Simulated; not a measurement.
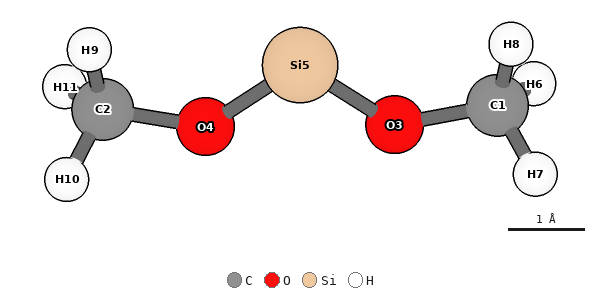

Fig. 1: The structure as given in the input (ball-and-stick view, seen at a tilt; atoms are numbered from 1 in the order of the input). Bond lengths as drawn: C–H 1.10 to 1.11 Å, C–O 1.40 Å and O–Si 1.67 Å.

## Two runs on C₂H₆O₂Si

System: C₂H₆O₂Si.
Method of the first run: RHF/def2-TZVP.

The geometry comes from this level: PBE0-D4/def2-SVP. Text and figures count atoms from 1; the logs count them from 0 in places.

Input file, the first run:
```yaml
crystal:
  periodic: [false, false, false]
  atoms:
    - {symbol: C, position_ang: [2.609928, -0.127793, 0.040861]}
    - {symbol: C, position_ang: [-2.612905, 0.043062, 0.024943]}
    - {symbol: O, position_ang: [1.240458, -0.344663, 0.238441]}
    - {symbol: O, position_ang: [-1.261789, -0.262835, 0.230781]}
    - {symbol: Si, position_ang: [0.019751, 0.564061, -0.437714]}
    - {symbol: H, position_ang: [3.075222, -1.031448, -0.385303]}
    - {symbol: H, position_ang: [3.100633, 0.082750, 1.005110]}
    - {symbol: H, position_ang: [2.817788, 0.718587, -0.641106]}
    - {symbol: H, position_ang: [-2.760204, 0.916233, -0.638809]}
    - {symbol: H, position_ang: [-3.099558, 0.261760, 0.989424]}
    - {symbol: H, position_ang: [-3.129305, -0.819704, -0.426628]}
basis:
  gaussian: {orbitals: def2-TZVP, initial_orbitals: start.molden}
hamiltonian: {xc: hf}
scf: {omitted_lower_state_checks: [starts]}
output: {orbitals: {seedname: orbitals}}
```

Command:
```bash
dft run in.yaml --threads 2 --pin off --events-out ev --progress --plain --max-ram 4352MiB
```

Hardware: 2 threads of Intel Xeon @ 2.50GHz, 15 GiB of memory available, shared host.

Output (the first run):
```
Functional definition: HF
  exchange = exact_x
  correlation = 0
these checks for a lower state are left out or cut short: starts
1402 factors; their error is unknown
mean field evaluation 1: about -14095.1997 eV, gradient 3.0e1 eV
mean field evaluation 2: about -14096.0827 eV, gradient 1.0e0 eV
mean field evaluation 4: about -14096.3104 eV, gradient 5.8e-1 eV
mean field -14096.31066276 eV, -518.0298620339 hartree, gradient 1.1e-5 eV, S^2 0.000000; 0 other end points of the search recorded, 0 dependent functions left out
reference -14096.31066276 eV, -518.0298620339 hartree; 24, 24 occupied and 173, 173 virtual orbitals, 1402 factors
Total energy: -14096.31066276 eV, -518.0298620339 hartree
Checks for a lower state left out: starts
```

The input of the second run differs as follows (lines with − go, lines with + come):
```diff
-  gaussian: {orbitals: def2-TZVP, initial_orbitals: start.molden}
+  gaussian: {orbitals: STO-3G}
```

What does this change do to the results?

The total energy of the second run is 4031.4 kcal/mol higher, which measures the change of settings and not a stability. The HOMO goes from −9.48 to −6.12 eV. The LUMO goes from 1.87 to 7.29 eV. The basis functions go from 197 to 35.

Output (the second run):
```
Functional definition: HF
  exchange = exact_x
  correlation = 0
these checks for a lower state are left out or cut short: starts
471 factors; integrals over basis functions are off by at most 2.9e-5 eV
mean field evaluation 1: about -13918.3904 eV, gradient 2.9e1 eV
mean field evaluation 2: about -13918.6276 eV, gradient 2.9e1 eV
mean field evaluation 4: about -13921.4772 eV, gradient 1.8e0 eV
mean field evaluation 8: about -13921.4912 eV, gradient 4.0e-2 eV
mean field -13921.49123286 eV, -511.6053664821 hartree, gradient 7.8e-6 eV, S^2 0.000000; 0 other end points of the search recorded, 0 dependent functions left out
reference -13921.49123286 eV, -511.6053664821 hartree; 24, 24 occupied and 11, 11 virtual orbitals, 471 factors
Total energy: -13921.49123286 eV, -511.6053664821 hartree
Checks for a lower state left out: starts
```

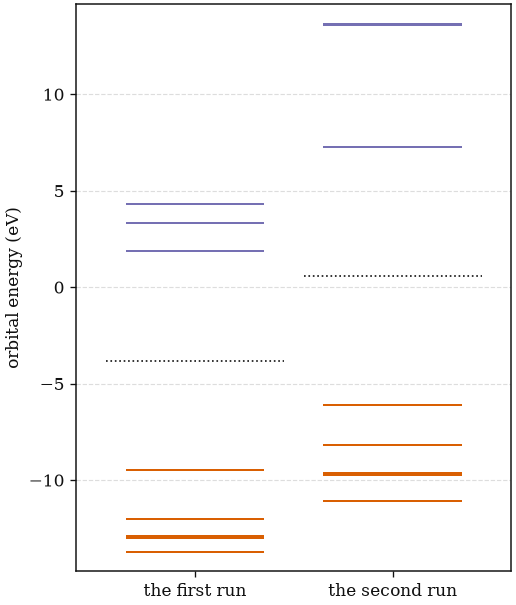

Fig. 2: The five highest filled and three lowest empty orbital energies of the two runs; the dotted lines part filled from empty levels. The HOMO–LUMO gap is 11.35 eV in the first run and 13.41 eV in the second run.

The two runs side by side:

```csv
quantity,the first run,the second run
outcome,converged,converged
total energy (hartree),−518.029862,−511.605366
HOMO (eV),−9.48,−6.12
LUMO (eV),1.87,7.29
basis functions,197,35
```

Of two timed runs behind this (inputs of 11 atoms), the shorter needed 0.25 s of wall time and the longer 2.3 s, on 2 threads of Intel Xeon Platinum 8259CL. The machines were shared with other jobs. The program was a development build.
